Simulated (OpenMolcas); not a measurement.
# ZnNH2Cl (SMILES [NH2][Zn][Cl]): levels of theory compared

We compute a comparison of 5 runs (HF/3-21G, HF/def2-SVP, B3LYP/6-31G*, RI-MP2/def2-TZVPD, CCSD/ANO-L-VDZP) of ZnNH2Cl. 

Program for the calculation: OpenMolcas 26.06.

5 further runs of the same task are left out: 5 set aside as unsound or not needed.

### Step 1. The molecule

The species is ZnNH2Cl (5 atoms), meant as a singlet with charge 0. SMILES: `[NH2][Zn][Cl]`. The shape is that of a PBE0-D4/def2-TZVP optimisation.

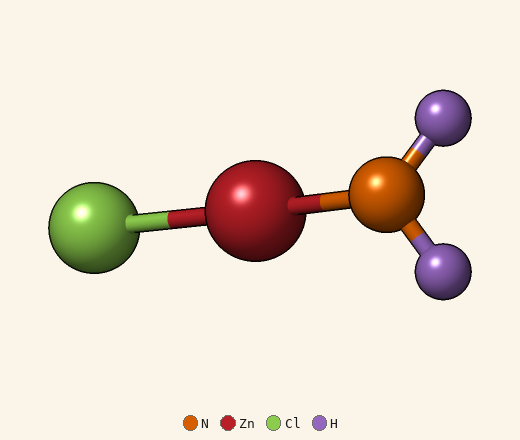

Viewed from a chosen angle; nitrogen orange, zinc red, chlorine green, hydrogen purple.

### Step 2. Energy and gradient at HF/3-21G (run 1)

coord.xyz

```xyz
5

N     -0.451600     0.758700    -0.381600
Zn     0.607000    -0.573400     0.244100
Cl     1.962100    -2.022300     0.911400
H     -1.081100     0.504400    -1.130800
H     -0.986600     1.258800     0.315400
```

mol.inp

```
&GATEWAY
  BASLIB=$CurrDir
  COORD=coord.xyz
  BASIS=3-21G
  GROUP=NoSym

&SEWARD

&SCF
  THRESHOLDS=1e-10 1e-07 1e-07 1e-05
  PRORBITALS=1

&ALASKA
```

The basis set 3-21G is read from a file made from the Basis Set Exchange's data (not shown).

Run with:

```bash
$ export MOLCAS_MEM=1860
$ pymolcas mol.inp > mol.log
```

Output:

```text
--- Start Module: gateway ---
[...]
--- Stop Module: gateway /rc=_RC_ALL_IS_WELL_ ---
[...]
      Basis functions           53
[...]
--- Start Module: scf ---
[...]
       Convergence after  15 Iterations
[...]
::    Total SCF energy                              -2281.6690443608
[...]
      Total spin, S                                     0.0000000000
[...]
      Total electronic charge=   56.000000
      Total            charge=   -0.000000
[...]
      Dipole Moment (debye):
      Origin of the operator (angstrom)=    0.8616   -0.8265    0.3595
                   X= -3.2558E+00               Y=  1.3667E+00               Z= -5.0035E-01           Total=  3.5663E+00
      Quadrupole Moment (debye*angstrom):
[...]
--- Stop Module: scf /rc=_RC_ALL_IS_WELL_ ---
--- Start Module: alaska ---
[...]
 *              Molecular gradients               *
 **************************************************
  Irreducible representation: a
 ------------------------------------------------------------------------------------------
                              X                       Y                       Z
 ------------------------------------------------------------------------------------------
  N1                5.55092101314614E-03    2.22619683616152E-02   -1.19326756314919E-02
  ZN2               2.62974971362535E-02   -3.44377472988038E-02    1.62459593271738E-02
  CL3              -2.51299258952358E-02    2.58966179519824E-02   -1.18673095340220E-02
  H4               -3.44000343553530E-03   -7.39810606432290E-03    2.74015052412180E-03
  H5               -3.27848881862858E-03   -6.32273295045849E-03    4.81387531420951E-03
 ------------------------------------------------------------------------------------------
--- Stop Module: alaska /rc=_RC_ALL_IS_WELL_ ---
[...]
```

It took 2 s on 1 thread of Intel Xeon 6975P-C (Granite Rapids), shared host; peak memory 0.38 GiB.

### Step 3. Energy and forces at HF/def2-SVP (run 2)

calc.input

```
&gateway
  baslib
  $CurrDir
  coord
  5
  angstrom
  N       -0.451600       0.758700      -0.381600
  Zn       0.607000      -0.573400       0.244100
  Cl       1.962100      -2.022300       0.911400
  H       -1.081100       0.504400      -1.130800
  H       -0.986600       1.258800       0.315400
  basis
  def2-SVP
  group
  NoSym

&seward

&scf
  thresholds
  1e-10 1e-07 1e-07 1e-05
  prorbitals
  1 2

&alaska
```

The basis set def2-SVP is read from a file made from the Basis Set Exchange's data (not shown).

Run with:

```bash
$ export MOLCAS_MEM=1860
$ pymolcas calc.input > calc.log
```

Output:

```text
--- Start Module: gateway ---
[...]
--- Stop Module: gateway /rc=_RC_ALL_IS_WELL_ ---
[...]
      Basis functions           73
[...]
--- Start Module: scf ---
[...]
       Convergence after  14 Iterations
[...]
::    Total SCF energy                              -2292.5428917591
[...]
      Total spin, S                                     0.0000000000
[...]
      Total electronic charge=   56.000000
      Total            charge=   -0.000000
[...]
      Dipole Moment (debye):
      Origin of the operator (angstrom)=    0.8616   -0.8265    0.3595
                   X= -2.4086E+00               Y=  7.6748E-01               Z= -2.4312E-01           Total=  2.5396E+00
      Quadrupole Moment (debye*angstrom):
[...]
--- Stop Module: scf /rc=_RC_ALL_IS_WELL_ ---
[...]
--- Start Module: alaska ---
[...]
 *              Molecular gradients               *
 **************************************************
  Irreducible representation: a
 ------------------------------------------------------------------------------------------
                              X                       Y                       Z
 ------------------------------------------------------------------------------------------
  N1                1.46895934528564E-02   -5.21298497259792E-03    1.80448596240801E-03
  ZN2              -1.21091635835668E-03   -1.37065482834942E-03    7.93222017011264E-04
  CL3              -9.81398255250454E-03    1.12652820247270E-02   -5.23506255145278E-03
  H4               -2.17633832647035E-03   -4.97494603293758E-03   -3.73682594455094E-03
  H5               -1.48835621544308E-03    2.93303809141499E-04    6.37418051659600E-03
 ------------------------------------------------------------------------------------------
--- Stop Module: alaska /rc=_RC_ALL_IS_WELL_ ---
[...]
```

Wall time 3.9 s (1 thread of Intel Xeon 6975P-C (Granite Rapids), shared host); peak memory 0.42 GiB.

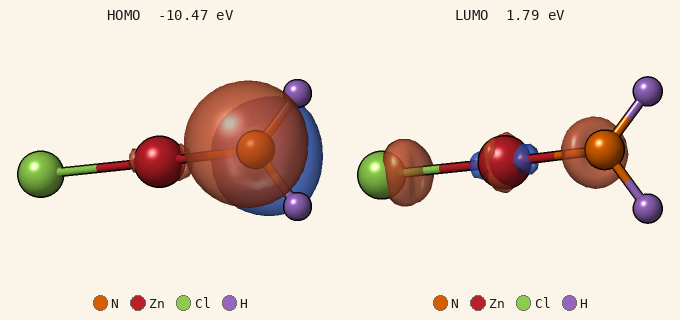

Frontier orbitals of this run, surfaces at ±0.2 Å^-3/2.

Runs 3 to 4 aren't shown in full; the table further down has their settings and results.

### Step 4. A single-point energy at CCSD/ANO-L-VDZP (Cholesky decomposition) (run 5)

coord.xyz is that of step 2.

run.input

```
&GATEWAY
Coord=coord.xyz
Basis=ANO-L-VDZP
Group=NoSym
&SEWARD
Medium
&SCF
PrOrbitals=1 1
&CHCC
Frozen=11
```

Run with:

```bash
$ export MOLCAS_MEM=1860
$ pymolcas run.input > run.log
```

Output:

```text
--- Start Module: gateway ---
[...]
--- Stop Module: gateway /rc=_RC_ALL_IS_WELL_ ---
[...]
      Basis functions           76
[...]
--- Start Module: scf ---
[...]
       Convergence after  12 Iterations
[...]
::    Total SCF energy                              -2293.0528309949
[...]
      Total spin, S                                     0.0000000000
[...]
      Total electronic charge=   56.000000
      Total            charge=   -0.000000
[...]
      Dipole Moment (debye):
      Origin of the operator (angstrom)=    0.8616   -0.8265    0.3595
                   X= -2.2763E+00               Y=  8.2761E-01               Z= -2.8315E-01           Total=  2.4385E+00
      Quadrupole Moment (debye*angstrom):
[...]
--- Stop Module: scf /rc=_RC_ALL_IS_WELL_ ---
[...]
--- Start Module: chcc ---
[...]
--- Stop Module: chcc /rc=_RC_ALL_IS_WELL_ ---
[...]
```

Run time: 46 s. Hardware: 1 thread of Intel Xeon 6975P-C (Granite Rapids), shared host; peak memory 0.26 GiB.

### Step 5. All runs side by side

| run | level | Cartesian functions | integration grid | energy (Eh) | dipole moment (D) of the reference | HOMO energy (eV) | LUMO energy (eV) | wall time |
| --- | --- | --- | --- | --- | --- | --- | --- | --- |
| 1 | HF/3-21G | no | – | -2281.669044 | 3.57 | -10.36 | 1.51 | 2 s |
| 2 | HF/def2-SVP | no | – | -2292.542892 | 2.54 | -10.47 | 1.78 | 3.9 s |
| 3 | B3LYP/6-31G* (Cartesian functions) | yes | UltraFine | -2295.328073 | 2.80 | -6.81 | -1.02 | 13 s |
| 4 | RI-MP2/def2-TZVPD (Cholesky decomposition) | no | – | -2294.095388 | 2.31 | -10.73 | 1.04 | 17 s |
| 5 | CCSD/ANO-L-VDZP (Cholesky decomposition) | no | – | -2293.927109 | 2.44 | -10.90 | 1.69 | 46 s |

### Step 6. What came out

```
                                           quantity           value
                                run 5: total energy  -2293.92711 Eh
          run 5: dipole moment (mean-field density)          2.44 D
         run 5: HOMO energy (Hartree–Fock orbitals)       -10.90 eV
         run 5: LUMO energy (Hartree–Fock orbitals)         1.69 eV
       run 5: HOMO–LUMO gap (Hartree–Fock orbitals)        12.59 eV
run 5: correlation energy (11 core orbitals frozen)      -874.3 mEh
```

Over runs 1, 2, 3 the dipole moment (its size) runs from 2.54 D (HF/def2-SVP) to 3.57 D (HF/3-21G). Over runs 1, 2, 3 the HOMO–LUMO gap runs from 5.79 eV (B3LYP/6-31G*) to 12.25 eV (HF/def2-SVP). The two ends differ in method and basis. All runs together took 81 s, the longest 46 s.
